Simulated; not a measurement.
# Mn on the Li site in LiCl: how the atoms around it move

Mn on the Li site in LiCl, a crystal with space group Fm3̄m: charge state +1, in a supercell of 64 atoms whose total spin moment was set to 5 μB. The atoms were relaxed with PBE+U.

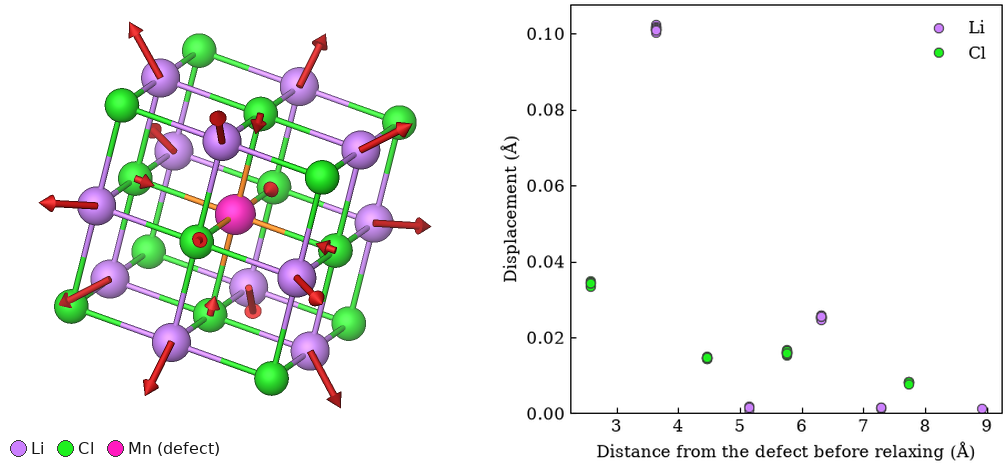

Left: the surroundings of the defect before relaxing, with arrows 15 times as long as the displacements. Right: how far each other atom moves.

The nearest neighbours of the Mn atom are six Cl. Their distance from it shrinks from 2.57 to 2.54 Å on average. The largest displacement of another atom is 0.10 Å; beyond 5.1 Å, half the shortest distance between a defect and its periodic image, no atom moves by more than 0.03 Å.

The run (relaxation of atoms, PBE+U, spin-polarised, Li31MnCl32, 64 atoms, charge +1, k-mesh 1×1×1, cutoff 420 eV) took 58 s on 4 threads of Arm Neoverse V2, shared host.
